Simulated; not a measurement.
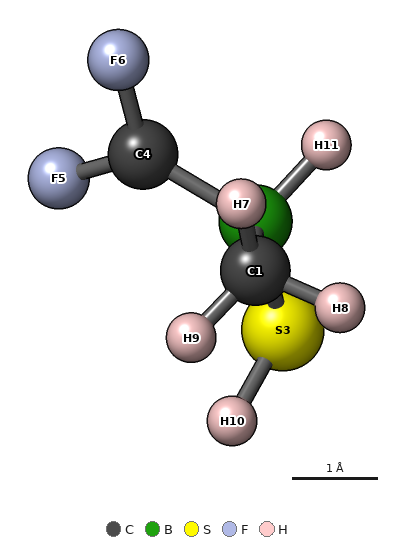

*The input geometry (ball-and-stick view, seen at a tilt; atoms are numbered from 1 in the order of the input).*

## Molecular dynamics, with input and output: C2H5BF2S (part 1 of 5)

- system: C2H5BF2S
- method: RKS BLYP-D4/6-31G*

It belongs to a series of runs on one base structure; here: dynamics from the highest image of the converged band. Figures and captions count atoms from 1; the log counts them from 0 in places.

Input:
```yaml
crystal:
  periodic: [false, false, false]
  atoms:
    - { symbol: C, position_ang: [0.127055, -0.900578, -0.922136] }
    - { symbol: B, position_ang: [-0.521265, 0.096167, 0.239582] }
    - { symbol: S, position_ang: [-0.60076, -0.593014, 2.034086] }
    - { symbol: C, position_ang: [0.229676, 1.458446, 0.164598] }
    - { symbol: F, position_ang: [1.006786, 2.008357, 1.062405] }
    - { symbol: F, position_ang: [0.16119, 2.266446, -0.873493] }
    - { symbol: H, position_ang: [0.12076, -0.453064, -1.92978] }
    - { symbol: H, position_ang: [-0.503695, -1.80323, -0.934124] }
    - { symbol: H, position_ang: [1.159546, -1.199841, -0.675588] }
    - { symbol: H, position_ang: [0.532147, -1.351864, 1.988816] }
    - { symbol: H, position_ang: [-1.646039, 0.415176, -0.133666] }
basis:
  gaussian: { orbitals: "6-31G*" }
hamiltonian:
  xc: blyp
  dispersion: d4
md:
  timestep: 0.5
  n_steps: 200
  ensemble: nve
  temperature: 100.0
  initial_velocities: maxwell_boltzmann
  seed: 4106
```

Hardware: 2 threads of Intel Xeon @ 2.50GHz (Skylake/Cascade Lake), 16 GiB of memory available, shared host.

Run as:
```bash
dft run input.yaml --threads 2 --pin off --max-ram 3072MiB --backend cpu --events-out ev --progress --plain --runs-dir out
```

Output:
```
Engine: dft, x86_64-unknown-linux-gnu
Functional definition: BLYP
  parameter beta = 0.0042
  parameter a = 0.04918
  parameter b = 0.132
  parameter c = 0.2533
  parameter d = 0.349
  exchange = b88_x(beta = beta)
  correlation = lyp_c(a = a, b = b, c = c, d = d)
1161 factors; their error is unknown
mean field evaluation 1: about -19089.0278 eV, gradient 5.6e1 eV
mean field evaluation 2: about -19045.5360 eV, gradient 1.2e2 eV
mean field evaluation 4: about -19097.1961 eV, gradient 6.6e0 eV
mean field evaluation 8: about -19097.3096 eV, gradient 2.1e-1 eV
mean field evaluation 16: about -19097.2298 eV, gradient 9.0e-4 eV
mean field -19097.22984579 eV, -701.8102522653 hartree, gradient 3.8e-5 eV, S^2 0.000000; 1 other end points of the search recorded, 0 dependent functions left out
the calculation of the forces begins
reference -19097.23013611 eV, -701.8102629346 hartree; 28, 28 occupied and 76, 76 virtual orbitals, 1161 factors
md step     0: t =     0.00 fs  T =   100.0 K  F+E_penalty+E_count = -19097.74901784 eV  E_kin = 0.116334 eV  conserved = -19097.63268384 eV  (49 SCF iters)
these checks for a lower state are left out or cut short: starts, cluster_reference, orbital_swaps, neighbouring_geometries, increment
1161 factors; their error is unknown
mean field evaluation 32: about -19097.2289 eV, gradient 1.9e-5 eV
mean field -19097.22886752 eV, -701.8102163148 hartree, gradient 1.9e-5 eV, S^2 0.000000; 0 other end points of the search recorded, 0 dependent functions left out
the calculation of the forces begins
reference -19097.22915778 eV, -701.8102269817 hartree; 28, 28 occupied and 76, 76 virtual orbitals, 1161 factors
md step     1: t =     0.50 fs  T =    99.2 K  F+E_penalty+E_count = -19097.74812325 eV  E_kin = 0.115445 eV  conserved = -19097.63267787 eV  (33 SCF iters, 3 dispersion substeps)
[... from here on the SCF iterations and repeated set-up lines of each step are left out, up to the last step ...]
md step     2: t =     1.00 fs  T =    97.0 K  F+E_penalty+E_count = -19097.74554146 eV  E_kin = 0.112880 eV  conserved = -19097.63266118 eV  (33 SCF iters, 3 dispersion substeps)
md step     3: t =     1.50 fs  T =    93.6 K  F+E_penalty+E_count = -19097.74153336 eV  E_kin = 0.108896 eV  conserved = -19097.63263714 eV  (33 SCF iters, 3 dispersion substeps)
md step     4: t =     2.00 fs  T =    89.3 K  F+E_penalty+E_count = -19097.73647756 eV  E_kin = 0.103868 eV  conserved = -19097.63260999 eV  (33 SCF iters, 3 dispersion substeps)
md step     5: t =     2.50 fs  T =    84.4 K  F+E_penalty+E_count = -19097.73080248 eV  E_kin = 0.098218 eV  conserved = -19097.63258418 eV  (33 SCF iters, 3 dispersion substeps)
md step     6: t =     3.00 fs  T =    79.4 K  F+E_penalty+E_count = -19097.72491497 eV  E_kin = 0.092352 eV  conserved = -19097.63256327 eV  (33 SCF iters, 3 dispersion substeps)
md step     7: t =     3.50 fs  T =    74.4 K  F+E_penalty+E_count = -19097.71914276 eV  E_kin = 0.086593 eV  conserved = -19097.63254968 eV  (33 SCF iters, 3 dispersion substeps)
md step     8: t =     4.00 fs  T =    69.8 K  F+E_penalty+E_count = -19097.71370056 eV  E_kin = 0.081157 eV  conserved = -19097.63254317 eV  (33 SCF iters, 3 dispersion substeps)
md step     9: t =     4.50 fs  T =    65.5 K  F+E_penalty+E_count = -19097.70868980 eV  E_kin = 0.076147 eV  conserved = -19097.63254259 eV  (34 SCF iters, 3 dispersion substeps)
md step    10: t =     5.00 fs  T =    61.5 K  F+E_penalty+E_count = -19097.70412376 eV  E_kin = 0.071579 eV  conserved = -19097.63254471 eV  (34 SCF iters, 3 dispersion substeps)
md step    11: t =     5.50 fs  T =    58.0 K  F+E_penalty+E_count = -19097.69997411 eV  E_kin = 0.067428 eV  conserved = -19097.63254591 eV  (34 SCF iters, 3 dispersion substeps)
md step    12: t =     6.00 fs  T =    54.7 K  F+E_penalty+E_count = -19097.69622160 eV  E_kin = 0.063677 eV  conserved = -19097.63254443 eV  (34 SCF iters, 3 dispersion substeps)
md step    13: t =     6.50 fs  T =    51.9 K  F+E_penalty+E_count = -19097.69289145 eV  E_kin = 0.060352 eV  conserved = -19097.63253920 eV  (34 SCF iters, 3 dispersion substeps)
md step    14: t =     7.00 fs  T =    49.5 K  F+E_penalty+E_count = -19097.69006659 eV  E_kin = 0.057535 eV  conserved = -19097.63253138 eV  (34 SCF iters, 3 dispersion substeps)
md step    15: t =     7.50 fs  T =    47.6 K  F+E_penalty+E_count = -19097.68786998 eV  E_kin = 0.055346 eV  conserved = -19097.63252366 eV  (34 SCF iters, 3 dispersion substeps)
md step    16: t =     8.00 fs  T =    46.3 K  F+E_penalty+E_count = -19097.68642330 eV  E_kin = 0.053904 eV  conserved = -19097.63251914 eV  (34 SCF iters, 3 dispersion substeps)
md step    17: t =     8.50 fs  T =    45.8 K  F+E_penalty+E_count = -19097.68579723 eV  E_kin = 0.053277 eV  conserved = -19097.63252017 eV  (33 SCF iters, 3 dispersion substeps)
md step    18: t =     9.00 fs  T =    45.9 K  F+E_penalty+E_count = -19097.68597247 eV  E_kin = 0.053444 eV  conserved = -19097.63252809 eV  (34 SCF iters, 3 dispersion substeps)
md step    19: t =     9.50 fs  T =    46.7 K  F+E_penalty+E_count = -19097.68682375 eV  E_kin = 0.054282 eV  conserved = -19097.63254152 eV  (34 SCF iters, 3 dispersion substeps)
md step    20: t =    10.00 fs  T =    47.8 K  F+E_penalty+E_count = -19097.68813733 eV  E_kin = 0.055579 eV  conserved = -19097.63255816 eV  (33 SCF iters, 3 dispersion substeps)
md step    21: t =    10.50 fs  T =    49.1 K  F+E_penalty+E_count = -19097.68965067 eV  E_kin = 0.057076 eV  conserved = -19097.63257501 eV  (33 SCF iters, 3 dispersion substeps)
md step    22: t =    11.00 fs  T =    50.3 K  F+E_penalty+E_count = -19097.69110223 eV  E_kin = 0.058514 eV  conserved = -19097.63258845 eV  (34 SCF iters, 3 dispersion substeps)
md step    23: t =    11.50 fs  T =    51.3 K  F+E_penalty+E_count = -19097.69227870 eV  E_kin = 0.059681 eV  conserved = -19097.63259723 eV  (34 SCF iters, 3 dispersion substeps)
md step    24: t =    12.00 fs  T =    52.0 K  F+E_penalty+E_count = -19097.69304125 eV  E_kin = 0.060441 eV  conserved = -19097.63260075 eV  (34 SCF iters, 3 dispersion substeps)
md step    25: t =    12.50 fs  T =    52.2 K  F+E_penalty+E_count = -19097.69333373 eV  E_kin = 0.060734 eV  conserved = -19097.63259966 eV  (34 SCF iters, 3 dispersion substeps)
md step    26: t =    13.00 fs  T =    52.1 K  F+E_penalty+E_count = -19097.69317242 eV  E_kin = 0.060577 eV  conserved = -19097.63259529 eV  (33 SCF iters, 3 dispersion substeps)
md step    27: t =    13.50 fs  T =    51.6 K  F+E_penalty+E_count = -19097.69262589 eV  E_kin = 0.060037 eV  conserved = -19097.63258918 eV  (34 SCF iters, 3 dispersion substeps)
md step    28: t =    14.00 fs  T =    50.9 K  F+E_penalty+E_count = -19097.69179216 eV  E_kin = 0.059210 eV  conserved = -19097.63258238 eV  (50 SCF iters, 3 dispersion substeps)
md step    29: t =    14.50 fs  T =    50.0 K  F+E_penalty+E_count = -19097.69078065 eV  E_kin = 0.058205 eV  conserved = -19097.63257564 eV  (33 SCF iters, 3 dispersion substeps)
md step    30: t =    15.00 fs  T =    49.1 K  F+E_penalty+E_count = -19097.68970053 eV  E_kin = 0.057131 eV  conserved = -19097.63256915 eV  (34 SCF iters, 3 dispersion substeps)
md step    31: t =    15.50 fs  T =    48.2 K  F+E_penalty+E_count = -19097.68865668 eV  E_kin = 0.056094 eV  conserved = -19097.63256268 eV  (33 SCF iters, 3 dispersion substeps)
md step    32: t =    16.00 fs  T =    47.4 K  F+E_penalty+E_count = -19097.68775167 eV  E_kin = 0.055195 eV  conserved = -19097.63255640 eV  (33 SCF iters, 3 dispersion substeps)
md step    33: t =    16.50 fs  T =    46.9 K  F+E_penalty+E_count = -19097.68708757 eV  E_kin = 0.054538 eV  conserved = -19097.63254999 eV  (33 SCF iters, 3 dispersion substeps)
md step    34: t =    17.00 fs  T =    46.6 K  F+E_penalty+E_count = -19097.68676762 eV  E_kin = 0.054224 eV  conserved = -19097.63254387 eV  (33 SCF iters, 3 dispersion substeps)
md step    35: t =    17.50 fs  T =    46.7 K  F+E_penalty+E_count = -19097.68689005 eV  E_kin = 0.054351 eV  conserved = -19097.63253902 eV  (33 SCF iters, 3 dispersion substeps)
md step    36: t =    18.00 fs  T =    47.3 K  F+E_penalty+E_count = -19097.68753330 eV  E_kin = 0.054997 eV  conserved = -19097.63253672 eV  (33 SCF iters, 3 dispersion substeps)
md step    37: t =    18.50 fs  T =    48.3 K  F+E_penalty+E_count = -19097.68873446 eV  E_kin = 0.056196 eV  conserved = -19097.63253863 eV  (33 SCF iters, 3 dispersion substeps)
md step    38: t =    19.00 fs  T =    49.8 K  F+E_penalty+E_count = -19097.69046488 eV  E_kin = 0.057919 eV  conserved = -19097.63254557 eV  (33 SCF iters, 3 dispersion substeps)
md step    39: t =    19.50 fs  T =    51.6 K  F+E_penalty+E_count = -19097.69261455 eV  E_kin = 0.060057 eV  conserved = -19097.63255754 eV  (33 SCF iters, 3 dispersion substeps)
md step    40: t =    20.00 fs  T =    53.7 K  F+E_penalty+E_count = -19097.69499292 eV  E_kin = 0.062420 eV  conserved = -19097.63257331 eV  (32 SCF iters, 3 dispersion substeps)
md step    41: t =    20.50 fs  T =    55.7 K  F+E_penalty+E_count = -19097.69735141 eV  E_kin = 0.064761 eV  conserved = -19097.63259008 eV  (32 SCF iters, 3 dispersion substeps)
md step    42: t =    21.00 fs  T =    57.4 K  F+E_penalty+E_count = -19097.69942608 eV  E_kin = 0.066821 eV  conserved = -19097.63260462 eV  (33 SCF iters, 3 dispersion substeps)
md step    43: t =    21.50 fs  T =    58.8 K  F+E_penalty+E_count = -19097.70098780 eV  E_kin = 0.068374 eV  conserved = -19097.63261422 eV  (33 SCF iters, 3 dispersion substeps)
md step    44: t =    22.00 fs  T =    59.5 K  F+E_penalty+E_count = -19097.70188551 eV  E_kin = 0.069268 eV  conserved = -19097.63261738 eV  (33 SCF iters, 3 dispersion substeps)
md step    45: t =    22.50 fs  T =    59.7 K  F+E_penalty+E_count = -19097.70206922 eV  E_kin = 0.069455 eV  conserved = -19097.63261423 eV  (33 SCF iters, 3 dispersion substeps)
md step    46: t =    23.00 fs  T =    59.3 K  F+E_penalty+E_count = -19097.70158717 eV  E_kin = 0.068981 eV  conserved = -19097.63260665 eV  (33 SCF iters, 3 dispersion substeps)
md step    47: t =    23.50 fs  T =    58.4 K  F+E_penalty+E_count = -19097.70055828 eV  E_kin = 0.067961 eV  conserved = -19097.63259699 eV  (33 SCF iters, 3 dispersion substeps)
md step    48: t =    24.00 fs  T =    57.2 K  F+E_penalty+E_count = -19097.69913212 eV  E_kin = 0.066544 eV  conserved = -19097.63258839 eV  (33 SCF iters, 3 dispersion substeps)
md step    49: t =    24.50 fs  T =    55.8 K  F+E_penalty+E_count = -19097.69744485 eV  E_kin = 0.064862 eV  conserved = -19097.63258279 eV  (33 SCF iters, 3 dispersion substeps)
md step    50: t =    25.00 fs  T =    54.2 K  F+E_penalty+E_count = -19097.69558682 eV  E_kin = 0.063006 eV  conserved = -19097.63258107 eV  (33 SCF iters, 3 dispersion substeps)
md step    51: t =    25.50 fs  T =    52.4 K  F+E_penalty+E_count = -19097.69358734 eV  E_kin = 0.061004 eV  conserved = -19097.63258293 eV  (33 SCF iters, 3 dispersion substeps)
md step    52: t =    26.00 fs  T =    50.6 K  F+E_penalty+E_count = -19097.69141990 eV  E_kin = 0.058833 eV  conserved = -19097.63258673 eV  (34 SCF iters, 3 dispersion substeps)
md step    53: t =    26.50 fs  T =    48.5 K  F+E_penalty+E_count = -19097.68902676 eV  E_kin = 0.056436 eV  conserved = -19097.63259033 eV  (34 SCF iters, 3 dispersion substeps)
md step    54: t =    27.00 fs  T =    46.2 K  F+E_penalty+E_count = -19097.68635532 eV  E_kin = 0.053764 eV  conserved = -19097.63259101 eV  (33 SCF iters, 3 dispersion substeps)
md step    55: t =    27.50 fs  T =    43.7 K  F+E_penalty+E_count = -19097.68339911 eV  E_kin = 0.050812 eV  conserved = -19097.63258670 eV  (33 SCF iters, 3 dispersion substeps)
md step    56: t =    28.00 fs  T =    41.0 K  F+E_penalty+E_count = -19097.68023029 eV  E_kin = 0.047654 eV  conserved = -19097.63257640 eV  (34 SCF iters, 3 dispersion substeps)
md step    57: t =    28.50 fs  T =    38.2 K  F+E_penalty+E_count = -19097.67701417 eV  E_kin = 0.044453 eV  conserved = -19097.63256094 eV  (33 SCF iters, 3 dispersion substeps)
md step    58: t =    29.00 fs  T =    35.6 K  F+E_penalty+E_count = -19097.67399653 eV  E_kin = 0.041454 eV  conserved = -19097.63254281 eV  (33 SCF iters, 3 dispersion substeps)
md step    59: t =    29.50 fs  T =    33.5 K  F+E_penalty+E_count = -19097.67146362 eV  E_kin = 0.038938 eV  conserved = -19097.63252584 eV  (49 SCF iters, 3 dispersion substeps)
md step    60: t =    30.00 fs  T =    31.9 K  F+E_penalty+E_count = -19097.66968169 eV  E_kin = 0.037167 eV  conserved = -19097.63251421 eV  (33 SCF iters, 3 dispersion substeps)
md step    61: t =    30.50 fs  T =    31.2 K  F+E_penalty+E_count = -19097.66883219 eV  E_kin = 0.036321 eV  conserved = -19097.63251106 eV  (34 SCF iters, 3 dispersion substeps)
md step    62: t =    31.00 fs  T =    31.3 K  F+E_penalty+E_count = -19097.66896318 eV  E_kin = 0.036446 eV  conserved = -19097.63251741 eV  (34 SCF iters, 3 dispersion substeps)
md step    63: t =    31.50 fs  T =    32.2 K  F+E_penalty+E_count = -19097.66997344 eV  E_kin = 0.037442 eV  conserved = -19097.63253181 eV  (33 SCF iters, 3 dispersion substeps)
md step    64: t =    32.00 fs  T =    33.6 K  F+E_penalty+E_count = -19097.67163588 eV  E_kin = 0.039085 eV  conserved = -19097.63255062 eV  (34 SCF iters, 3 dispersion substeps)
md step    65: t =    32.50 fs  T =    35.3 K  F+E_penalty+E_count = -19097.67365321 eV  E_kin = 0.041084 eV  conserved = -19097.63256951 eV  (34 SCF iters, 3 dispersion substeps)
md step    66: t =    33.00 fs  T =    37.1 K  F+E_penalty+E_count = -19097.67572726 eV  E_kin = 0.043143 eV  conserved = -19097.63258442 eV  (33 SCF iters, 3 dispersion substeps)
md step    67: t =    33.50 fs  T =    38.7 K  F+E_penalty+E_count = -19097.67762146 eV  E_kin = 0.045029 eV  conserved = -19097.63259296 eV  (34 SCF iters, 3 dispersion substeps)
md step    68: t =    34.00 fs  T =    40.1 K  F+E_penalty+E_count = -19097.67919883 eV  E_kin = 0.046604 eV  conserved = -19097.63259476 eV  (33 SCF iters, 3 dispersion substeps)
md step    69: t =    34.50 fs  T =    41.1 K  F+E_penalty+E_count = -19097.68042872 eV  E_kin = 0.047838 eV  conserved = -19097.63259112 eV  (34 SCF iters, 3 dispersion substeps)
md step    70: t =    35.00 fs  T =    41.9 K  F+E_penalty+E_count = -19097.68136596 eV  E_kin = 0.048781 eV  conserved = -19097.63258463 eV  (34 SCF iters, 3 dispersion substeps)
md step    71: t =    35.50 fs  T =    42.6 K  F+E_penalty+E_count = -19097.68211211 eV  E_kin = 0.049534 eV  conserved = -19097.63257793 eV  (33 SCF iters, 3 dispersion substeps)
md step    72: t =    36.00 fs  T =    43.2 K  F+E_penalty+E_count = -19097.68277335 eV  E_kin = 0.050200 eV  conserved = -19097.63257311 eV  (33 SCF iters, 3 dispersion substeps)
md step    73: t =    36.50 fs  T =    43.7 K  F+E_penalty+E_count = -19097.68342629 eV  E_kin = 0.050855 eV  conserved = -19097.63257133 eV  (34 SCF iters, 3 dispersion substeps)
md step    74: t =    37.00 fs  T =    44.3 K  F+E_penalty+E_count = -19097.68409952 eV  E_kin = 0.051527 eV  conserved = -19097.63257276 eV  (34 SCF iters, 3 dispersion substeps)
md step    75: t =    37.50 fs  T =    44.9 K  F+E_penalty+E_count = -19097.68477326 eV  E_kin = 0.052197 eV  conserved = -19097.63257635 eV  (33 SCF iters, 3 dispersion substeps)
md step    76: t =    38.00 fs  T =    45.4 K  F+E_penalty+E_count = -19097.68539533 eV  E_kin = 0.052815 eV  conserved = -19097.63258033 eV  (34 SCF iters, 3 dispersion substeps)
md step    77: t =    38.50 fs  T =    45.8 K  F+E_penalty+E_count = -19097.68590699 eV  E_kin = 0.053324 eV  conserved = -19097.63258288 eV  (33 SCF iters, 3 dispersion substeps)
md step    78: t =    39.00 fs  T =    46.1 K  F+E_penalty+E_count = -19097.68626958 eV  E_kin = 0.053686 eV  conserved = -19097.63258310 eV  (34 SCF iters, 3 dispersion substeps)
md step    79: t =    39.50 fs  T =    46.3 K  F+E_penalty+E_count = -19097.68648150 eV  E_kin = 0.053901 eV  conserved = -19097.63258080 eV  (34 SCF iters, 3 dispersion substeps)
md step    80: t =    40.00 fs  T =    46.4 K  F+E_penalty+E_count = -19097.68658038 eV  E_kin = 0.054003 eV  conserved = -19097.63257697 eV  (34 SCF iters, 3 dispersion substeps)
md step    81: t =    40.50 fs  T =    46.5 K  F+E_penalty+E_count = -19097.68662731 eV  E_kin = 0.054054 eV  conserved = -19097.63257333 eV  (34 SCF iters, 3 dispersion substeps)
md step    82: t =    41.00 fs  T =    46.5 K  F+E_penalty+E_count = -19097.68667937 eV  E_kin = 0.054108 eV  conserved = -19097.63257186 eV  (33 SCF iters, 3 dispersion substeps)
md step    83: t =    41.50 fs  T =    46.6 K  F+E_penalty+E_count = -19097.68676045 eV  E_kin = 0.054187 eV  conserved = -19097.63257354 eV  (34 SCF iters, 3 dispersion substeps)
md step    84: t =    42.00 fs  T =    46.6 K  F+E_penalty+E_count = -19097.68684512 eV  E_kin = 0.054267 eV  conserved = -19097.63257810 eV  (34 SCF iters, 3 dispersion substeps)
md step    85: t =    42.50 fs  T =    46.7 K  F+E_penalty+E_count = -19097.68686311 eV  E_kin = 0.054279 eV  conserved = -19097.63258392 eV  (34 SCF iters, 3 dispersion substeps)
md step    86: t =    43.00 fs  T =    46.5 K  F+E_penalty+E_count = -19097.68672483 eV  E_kin = 0.054136 eV  conserved = -19097.63258865 eV  (33 SCF iters, 3 dispersion substeps)
md step    87: t =    43.50 fs  T =    46.2 K  F+E_penalty+E_count = -19097.68635783 eV  E_kin = 0.053768 eV  conserved = -19097.63259008 eV  (33 SCF iters, 3 dispersion substeps)
md step    88: t =    44.00 fs  T =    45.7 K  F+E_penalty+E_count = -19097.68573991 eV  E_kin = 0.053153 eV  conserved = -19097.63258735 eV  (34 SCF iters, 3 dispersion substeps)
md step    89: t =    44.50 fs  T =    45.0 K  F+E_penalty+E_count = -19097.68491416 eV  E_kin = 0.052333 eV  conserved = -19097.63258094 eV  (49 SCF iters, 3 dispersion substeps)
md step    90: t =    45.00 fs  T =    44.2 K  F+E_penalty+E_count = -19097.68398143 eV  E_kin = 0.051409 eV  conserved = -19097.63257252 eV  (34 SCF iters, 3 dispersion substeps)
md step    91: t =    45.50 fs  T =    43.4 K  F+E_penalty+E_count = -19097.68307368 eV  E_kin = 0.050509 eV  conserved = -19097.63256449 eV  (34 SCF iters, 3 dispersion substeps)
md step    92: t =    46.00 fs  T =    42.8 K  F+E_penalty+E_count = -19097.68231782 eV  E_kin = 0.049759 eV  conserved = -19097.63255877 eV  (34 SCF iters, 3 dispersion substeps)
md step    93: t =    46.50 fs  T =    42.3 K  F+E_penalty+E_count = -19097.68180425 eV  E_kin = 0.049248 eV  conserved = -19097.63255668 eV  (33 SCF iters, 3 dispersion substeps)
md step    94: t =    47.00 fs  T =    42.1 K  F+E_penalty+E_count = -19097.68156734 eV  E_kin = 0.049009 eV  conserved = -19097.63255821 eV  (34 SCF iters, 3 dispersion substeps)
md step    95: t =    47.50 fs  T =    42.1 K  F+E_penalty+E_count = -19097.68158401 eV  E_kin = 0.049022 eV  conserved = -19097.63256247 eV  (33 SCF iters, 3 dispersion substeps)
md step    96: t =    48.00 fs  T =    42.3 K  F+E_penalty+E_count = -19097.68178781 eV  E_kin = 0.049220 eV  conserved = -19097.63256790 eV  (33 SCF iters, 3 dispersion substeps)
md step    97: t =    48.50 fs  T =    42.6 K  F+E_penalty+E_count = -19097.68209399 eV  E_kin = 0.049521 eV  conserved = -19097.63257270 eV  (34 SCF iters, 3 dispersion substeps)
md step    98: t =    49.00 fs  T =    42.9 K  F+E_penalty+E_count = -19097.68242884 eV  E_kin = 0.049854 eV  conserved = -19097.63257489 eV  (34 SCF iters, 3 dispersion substeps)
md step    99: t =    49.50 fs  T =    43.1 K  F+E_penalty+E_count = -19097.68275762 eV  E_kin = 0.050184 eV  conserved = -19097.63257351 eV  (34 SCF iters, 3 dispersion substeps)
md step   100: t =    50.00 fs  T =    43.4 K  F+E_penalty+E_count = -19097.68310184 eV  E_kin = 0.050534 eV  conserved = -19097.63256825 eV  (33 SCF iters, 3 dispersion substeps)
md step   101: t =    50.50 fs  T =    43.8 K  F+E_penalty+E_count = -19097.68354283 eV  E_kin = 0.050983 eV  conserved = -19097.63256022 eV  (33 SCF iters, 3 dispersion substeps)
md step   102: t =    51.00 fs  T =    44.4 K  F+E_penalty+E_count = -19097.68420571 eV  E_kin = 0.051654 eV  conserved = -19097.63255162 eV  (34 SCF iters, 3 dispersion substeps)
```

The BLYP-D4/6-31G* dynamics run behind this (11 atoms in its input) needed 6.6 min on 2 threads of Intel Xeon Platinum 8259CL (Skylake/Cascade Lake). The machine was shared, and the program was a development build.
